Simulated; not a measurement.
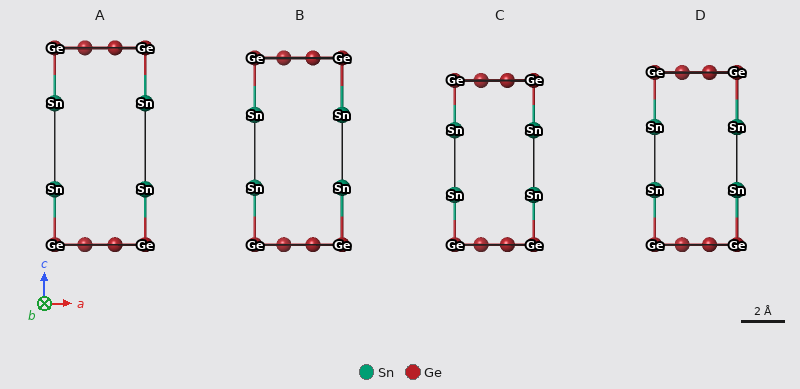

4 geometries from one relaxation of solid Sn₂Ge₃ (a generated structure, set up in P6/mmm) (coarse preliminary run), in shuffled order. Style: ball-and-stick. Shown: the cell of the calculation, along the b axis.

All numbers below come from DFT PBE, scalar-relativistic, plane waves, PAW. Settings: plane-wave cutoff 420 eV; k-point mesh 6 × 6 × 2; occupations gaussian; smearing width 0.1 eV; no spin polarisation; cell and atoms relaxed; force threshold 0.04 eV/Å; at most 70 steps.

Q: Order the frames from highest to lowest energy.

A: C, D, B, A. They are steps 0, 1, 3, 9, at +3.479 eV per cell of the calculation, +1.284 eV per cell of the calculation, +0.232 eV per cell of the calculation relative to the last. Over 7 accepted moves (9 points after the start) the energy falls by 3.479 eV per cell of the calculation. Largest force component: 3.6 eV/Å at the start, 0.039 eV/Å at the end. The pressure goes from 25.77 to 0.06 GPa. At 2 points the geometry stayed and the basis and grid were re-selected for the new cell (energy shift of 0.118 eV per cell of the calculation at most each time). The largest moves relative to the cell, 0.20 Å, are those of Sn atoms. Ge stays in place. The drawn cell changes as follows: a = b 4.269 → 4.892 Å (+14.6 %), c 7.686 → 9.211 Å (+19.8 %); the volume changes by +57.4 %. Near-neighbour distances that change, for instance: Ge–Ge 2.464 → 2.824 Å, Ge–Sn 2.330 → 2.592 Å. The space group stays P6/mmm (No. 191).

Limits of the set-up: the k-point mesh may be coarse for a cell with partly filled bands.

Time and hardware: the PBE cell relaxation behind this (5 atoms in its input) needed 69 s (wall time) on one thread of Arm Neoverse V1, with a peak memory of 0.42 GiB. The command was `dft run input.yaml --threads 1 --pin off --max-ram 2560MiB --backend cpu --events-out ev --progress --plain --runs-dir out`. The host was shared with other jobs. The program was a development build.
